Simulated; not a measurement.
# Charge states of Ge_B in BN

Ge on a B site (Ge_B) in BN (P6₃mc), in a supercell of 128 atoms, by r²SCAN. Formation energies are given with chemical potentials of the pure elements. For B that is the B-rich limit. Other conditions shift all charge states alike, by an amount that depends on the compounds of Ge too. The solid line is the lowest formation energy, dotted lines continue each charge state, and the slope is the charge.

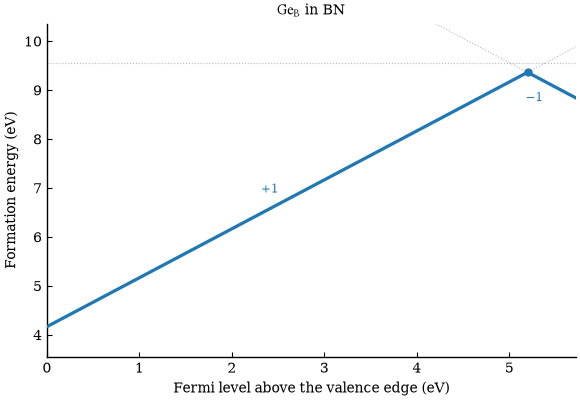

From the valence edge to the conduction edge the lowest charge state goes +1 → −1. The transition level is ε(+1/−1) = 5.20 eV above the valence edge. 0 is never the lowest state: the defect goes from +1 straight to −1, which is called negative-U behaviour.

Charge states from +1 to −1 were run. The corrections for finite cell size reach 0.55 eV. The gap is 5.72 eV in r²SCAN, as a rule still less than the measured one. Ge is taken from the pure element. If one of its compounds is more stable under these conditions, the defect costs more, by the same amount in every charge state.

Unless a measurement is named, the values are calculated.

Wall times in the study that this comes from, which may hold more runs than are used here, all on 4 threads of Arm Neoverse V2, shared host:

| run | level | formula | atoms | charge | k-mesh | cutoff | runs | wall time |
| --- | --- | --- | --- | --- | --- | --- | --- | --- |
| relaxation of atoms | r2SCAN | GeB63N64 | 128 | -1 | 1×1×1 | 500 eV | 1 | 9 min |
| relaxation of atoms | r2SCAN, spin-polarised | GeB63N64 | 128 | 0 | 1×1×1 | 500 eV | 1 | 16 min |
| relaxation of atoms | r2SCAN | GeB63N64 | 128 | +1 | 1×1×1 | 500 eV | 1 | 2.7 min |
| relaxation of atoms | r2SCAN | BN | 16 | 0 | 2×2×2 | 500 eV | 1 | 3.5 s |
| SCF and bands | r2SCAN | BN | 4 | 0 | 12×12×7 | 500 eV | 2 | 4.1 to 4.2 s each |
| SCF, from a saved state | r2SCAN | GeB63N64 | 128 | -1 | 2×2×2 | 500 eV | 1 | 2.9 min |
| SCF, from a saved state | r2SCAN, spin-polarised | GeB63N64 | 128 | 0 | 2×2×2 | 500 eV | 2 | 4.7 to 6.4 min each |
| SCF and fields at the nuclei, from a saved state | r2SCAN, spin-polarised | GeB63N64 | 128 | 0 | 2×2×2 | 500 eV | 1 | 6.2 min |
| SCF, from a saved state | r2SCAN | GeB63N64 | 128 | +1 | 2×2×2 | 500 eV | 1 | 2 min |
| SCF | r2SCAN | BN | 16 | 0 | 4×4×4 | 500 eV | 1 | 4.6 s |
| place-levels (post-processing) | r2SCAN | GeB63N64 | 128 | 0 | – | – | 1 | 0.41 s |

Each time is that of one step. Some steps read the files of earlier runs, which need not all be listed here.
